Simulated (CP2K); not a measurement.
# Benzimidazole: N 1s absorption

The N K edge of one free molecule of benzimidazole (C₇H₆N₂), computed by linear-response time-dependent DFT in CP2K (PBE with 45 % exact exchange, aug-cc-pVDZ basis) at a relaxed geometry; the core level is corrected by the GW2X method. Each line is drawn as a Gaussian of 0.4 eV full width. Dashed lines mark the ionisation thresholds.

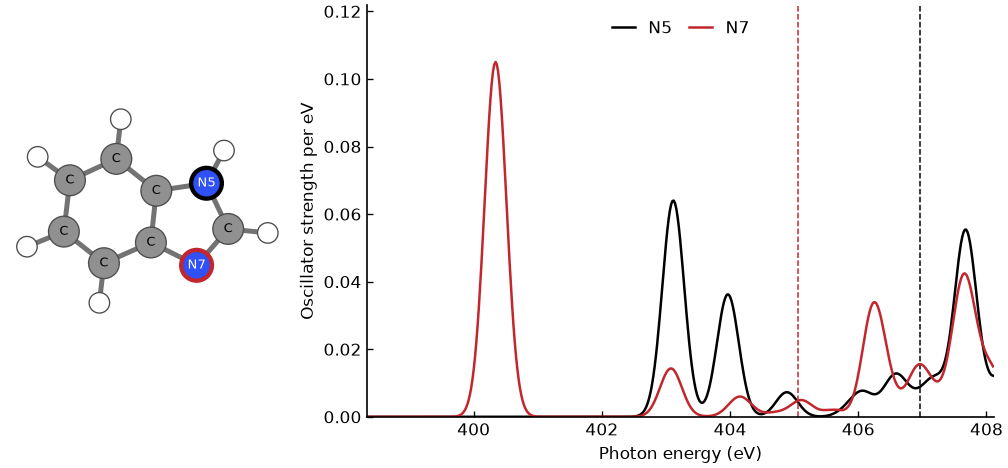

The first maxima lie at 400.3 eV for N7 (bonded to two C) and 403.1 eV for N5 (bonded to two C and H). The level of N5 is the deepest: its ionisation energy, 407.0 eV, exceeds that of N7 by 1.9 eV. Vibrations are left out, and the scale can be off by about 1 eV. Above the threshold the continuum is cut into single lines by the finite basis, so their positions mean little.

Run time: 56 s on 2 threads of Arm Neoverse V2, shared host (CP2K, core-level spectrum, PBEh(45%), all-electron, C7H6N2, 15 atoms, basis aug-cc-pVDZ).
